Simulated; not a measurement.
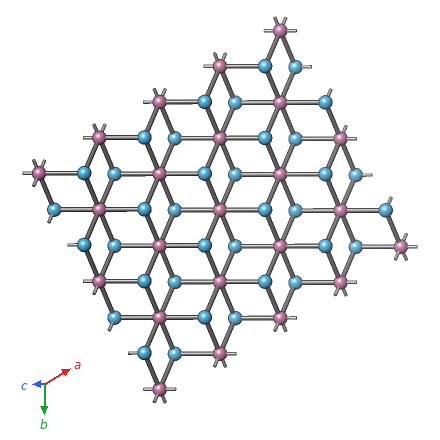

A cut-out of a periodic net derived from a crystal structure. Nodes are coloured by topological kind. One layer is drawn. Short stubs are edges that leave the cut-out.

Q: Classify the net: periodicity, connectivity, name.

A: A binodal (3,6)-connected, two-periodic (layers) net. It is the kgd net, known from the layers of CdI2 (1T type).

Q: Give point symbol and coordination sequence of each kind of node.

A: 3-connected node: 4^3, sequence 3, 12, 9, 24, 15, 36; 6-connected node: 4^6.6^6.8^3, sequence 6, 6, 18, 12, 30, 18.

Where the net comes from. The compound is CmP₂ (space group P-3m1, No. 164), taken as coordinates from a relaxation at fixed volume with DFT PBE+U, scalar-relativistic, plane waves, PAW; the starting structure was generated, so it need not be a known form of this composition. Bonds are taken as Cm–P below 3.1 Å; no other contact counts. Atoms with one bond or none are removed and atoms with two bonds are replaced by edges, until no such atom is left. P is a 3-connected node; Cm is a 6-connected node, in the ratio 2:1.

Cost: the PBE+U fixed-volume relaxation behind this (3 atoms in its input) took 11 s of wall time on 2 threads (processor not recorded). The program was a development build.
